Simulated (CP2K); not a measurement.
# PBE/TZV2P-MOLOPT-PBE-GTH (core potential) run of CF+ (SMILES [C+]F)

Aim: the vertical ionisation energy of CF+ at PBE/TZV2P-MOLOPT-PBE-GTH (core potential), from 2 runs. 

The calculation is run with CP2K 2026.2.

5 further runs of the same task are left out: 2 that didn't finish, 3 set aside as unsound or not needed.

### 1 The system as given

CF+ has 2 atoms, charge +1, and is taken as a singlet. As SMILES, `[C+]F`. The coordinates come from a PBE0-D4/def2-TZVP relaxation.

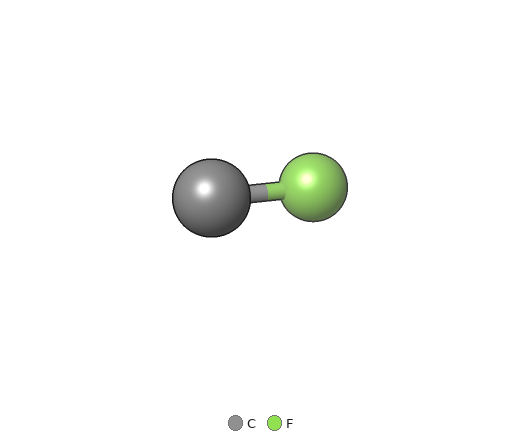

The structure, seen from a chosen angle (carbon grey, fluorine green).

### 2 The energy at PBE/TZV2P-MOLOPT-PBE-GTH (core potential)

run.inp reads:

```
&GLOBAL
  PROJECT run
  RUN_TYPE ENERGY
  PRINT_LEVEL MEDIUM
&END GLOBAL

&FORCE_EVAL
  METHOD QS
  &DFT
    BASIS_SET_FILE_NAME BASIS_MOLOPT_UZH
    POTENTIAL_FILE_NAME POTENTIAL_UZH
    CHARGE 1
    &QS
      METHOD GPW
      EPS_DEFAULT 1.0E-10
    &END QS
    &MGRID
      CUTOFF 400
      REL_CUTOFF 50
      NGRIDS 4
    &END MGRID
    &POISSON
      PERIODIC NONE
      POISSON_SOLVER MULTIPOLE
    &END POISSON
    &SCF
      SCF_GUESS ATOMIC
      EPS_SCF 1.0E-06
      MAX_SCF 100
      ADDED_MOS 5
      &DIAGONALIZATION
        ALGORITHM STANDARD
      &END DIAGONALIZATION
      &MIXING
        METHOD BROYDEN_MIXING
        ALPHA 0.3
        NBUFFER 8
      &END MIXING
    &END SCF
    &XC
      &XC_FUNCTIONAL PBE
      &END XC_FUNCTIONAL
    &END XC
    &PRINT
      &MOMENTS
        PERIODIC F
        REFERENCE COM
        MAX_MOMENT 1
      &END MOMENTS
      &MO ON
        ENERGIES T
        OCCUPATION_NUMBERS T
        NDIGITS 6
        &EACH
          QS_SCF 0
        &END EACH
        ADD_LAST NUMERIC
      &END MO
      &HIRSHFELD OFF
      &END HIRSHFELD
    &END PRINT
  &END DFT
  &SUBSYS
    &CELL
      ABC 8 7.3 7.5
      PERIODIC NONE
    &END CELL
    &COORD
      SCALED T
      C    0.56153375   0.47796849   0.53375600
      F    0.43846625   0.52203151   0.46624400
    &END COORD
    &KIND C
      BASIS_SET TZV2P-MOLOPT-PBE-GTH-q4
      POTENTIAL GTH-PBE-q4
    &END KIND
    &KIND F
      BASIS_SET TZV2P-MOLOPT-PBE-GTH-q7
      POTENTIAL GTH-PBE-q7
    &END KIND
  &END SUBSYS
&END FORCE_EVAL
```

Command:

```
$ OMP_NUM_THREADS=1 cp2k.psmp -i run.inp > run.out 2>&1
```

What it wrote:

```text
CP2K| version string:                                       CP2K version 2026.2
[...]
 GLOBAL| Method name                                                        CP2K
[...]
 GLOBAL| Run type                                                         ENERGY
[...]
 DFT| Spin restricted Kohn-Sham (RKS) calculation                            RKS
 DFT| Multiplicity                                                             1
[...]
 DFT| Charge                                                                   1
[...]
 FUNCTIONAL| PBE:
 QS| Method:                                                                 GPW
[...]
 QS| Density cutoff [a.u.]:                                                200.0
[...]
 QS| Relative density cutoff [a.u.]:                                        25.0
[...]
                             - Atoms:                                          2
[...]
                             - Spherical basis functions:                     58
[...]
 Number of electrons:                                                         10
[...]
     1 NoMix/Diag. 0.30E+00    0.9     0.49691903       -28.8444128654 -2.88E+01
[...]
    17 Broy./Diag. 0.30E+00    1.3     0.00000074       -29.4094215207 -2.10E-06
  *** SCF run converged in    17 steps ***
[...]
  Overlap energy of the core charge distribution:               0.00000070891229
  Self energy of the core charge distribution:                -77.68499600004887
  Core Hamiltonian energy:                                     21.35413043826846
  Hartree energy:                                              32.79889476099589
  Exchange-correlation energy:                                 -5.87745142885211
  Total energy:                                               -29.40942152072436
[...]
                     Mulliken Population Analysis
 #  Atom  Element  Kind  Atomic population                           Net charge
       1     C        1          3.074049                              0.925951
       2     F        2          6.925951                              0.074049
 # Total charge                             10.000000                  1.000000
[...]
  Dipole moment [Debye]
    X=  0.7306021E+00 Y= -0.2368054E+00 Z=  0.3738703E+00  Total=      0.8541869
 ENERGY| Total FORCE_EVAL ( QS ) energy [hartree]            -29.409421520724358
[...]
```

It took 23 s on 1 thread of Intel Xeon at 2.70GHz, shared host; peak memory 0.75 GiB.

### 3 Doublet [CF]2+, same level

molecule.inp reads:

```
&GLOBAL
 PROJECT_NAME molecule
 RUN_TYPE ENERGY
 PRINT_LEVEL MEDIUM
&END

&FORCE_EVAL
 METHOD QS
 &DFT
  BASIS_SET_FILE_NAME BASIS_MOLOPT_UZH
  POTENTIAL_FILE_NAME POTENTIAL_UZH
  CHARGE 2
  MULTIPLICITY 2
  SPIN_POLARIZED T
  &QS
   METHOD GPW
   EPS_DEFAULT 1.0E-10
  &END
  &MGRID
   CUTOFF 400
   REL_CUTOFF 50
   NGRIDS 4
  &END
  &POISSON
   PERIODIC NONE
   POISSON_SOLVER MULTIPOLE
  &END
  &SCF
   SCF_GUESS ATOMIC
   EPS_SCF 1.0E-05
   MAX_SCF 40
   &OT
    MINIMIZER DIIS
    PRECONDITIONER FULL_ALL
   &END
   &OUTER_SCF
    EPS_SCF 1.0E-05
    MAX_SCF 2
   &END
  &END
  &XC
   &XC_FUNCTIONAL PBE
   &END
  &END
  &PRINT
   &MOMENTS
    PERIODIC F
    REFERENCE COM
    MAX_MOMENT 1
   &END
   &MO_CUBES
    NLUMO 2
    NHOMO -1
    WRITE_CUBE F
   &END
   &HIRSHFELD OFF
   &END
  &END
 &END
 &SUBSYS
  &CELL
   ABC 8 7.3 7.5
   PERIODIC NONE
  &END
  &COORD
   C      0.492270    -0.160830     0.253170
   F     -0.492270     0.160830    -0.253170
  &END
  &TOPOLOGY
   &CENTER_COORDINATES
   &END
  &END
  &KIND C
   BASIS_SET TZV2P-MOLOPT-PBE-GTH-q4
   POTENTIAL GTH-PBE-q4
  &END
  &KIND F
   BASIS_SET TZV2P-MOLOPT-PBE-GTH-q7
   POTENTIAL GTH-PBE-q7
  &END
 &END
&END
```

Command:

```
$ OMP_NUM_THREADS=1 cp2k.psmp molecule.inp > molecule.out
```

What it wrote:

```text
CP2K| version string:                                       CP2K version 2026.2
[...]
 GLOBAL| Method name                                                        CP2K
[...]
 GLOBAL| Run type                                                         ENERGY
[...]
 DFT| Spin unrestricted (spin-polarized) Kohn-Sham calculation               UKS
 DFT| Multiplicity                                                             2
[...]
 DFT| Charge                                                                   2
[...]
 FUNCTIONAL| PBE:
 QS| Method:                                                                 GPW
[...]
 QS| Density cutoff [a.u.]:                                                200.0
[...]
 QS| Relative density cutoff [a.u.]:                                        25.0
[...]
                             - Atoms:                                          2
[...]
                             - Spherical basis functions:                     58
[...]
 Number of electrons:                                                          5
[...]
     1 OT DIIS     0.15E+00    1.9     0.21821553       -26.1295603512 -2.61E+01
[...]
    26 OT DIIS     0.15E+00    1.8     0.00000869       -28.4748871283 -1.90E-08
  *** SCF run converged in    26 steps ***
[...]
  Overlap energy of the core charge distribution:               0.00000070891253
  Self energy of the core charge distribution:                -77.68499600004887
  Core Hamiltonian energy:                                     20.57588894826641
  Hartree energy:                                              34.11592752609998
  Exchange-correlation energy:                                 -5.48170831153602
  Total energy:                                               -28.47488712830596
[...]
                     Mulliken Population Analysis
 #  Atom  Element  Kind  Atomic population (alpha,beta) Net charge  Spin moment
       1     C        1         1.772372     0.675027     1.552601     1.097345
       2     F        2         3.227628     3.324973     0.447399    -0.097345
 # Total charge and spin        5.000000     4.000000     2.000000     1.000000
[...]
  Dipole moment [Debye]
    X=  0.3469545E+01 Y= -0.1134209E+01 Z=  0.1785038E+01  Total=      4.0633156
[...]
 WARNING : did not converge in ot_eigensolver
 number of iterations          299  exceeded maximum
 current gradient / target gradient   2.7172001868553394E-005  /    1.0000000000000001E-005
[...]
 HOMO - LUMO gap [eV] :    6.833244
 ENERGY| Total FORCE_EVAL ( QS ) energy [hartree]            -28.474887128305959
[...]
```

Wall time 52 s (1 thread of Intel Xeon at 2.70GHz, shared host); peak memory 0.58 GiB.

### 4 Summary of results

Level: PBE/TZV2P-MOLOPT-PBE-GTH (core potential).

```
                                            quantity         value
                           singlet CF+: total energy  -29.40942 Eh
                            singlet CF+: HOMO energy     -20.06 eV
                            singlet CF+: LUMO energy     -13.86 eV
                          singlet CF+: HOMO–LUMO gap       6.20 eV
                        doublet [CF]2+: total energy  -28.47489 Eh
  doublet [CF]2+: HOMO energy (highest over α and β)     -35.07 eV
   doublet [CF]2+: LUMO energy (lowest over α and β)     -29.74 eV
                                doublet [CF]2+: ⟨S²⟩         0.767
vertical ionisation energy (to the doublet dication)     25.430 eV
```

In words: The vertical ionisation energy comes to 25.43 eV (586 kcal/mol). −ε(HOMO) before ionisation, 20.06 eV, is 5.37 eV below this ionisation energy.
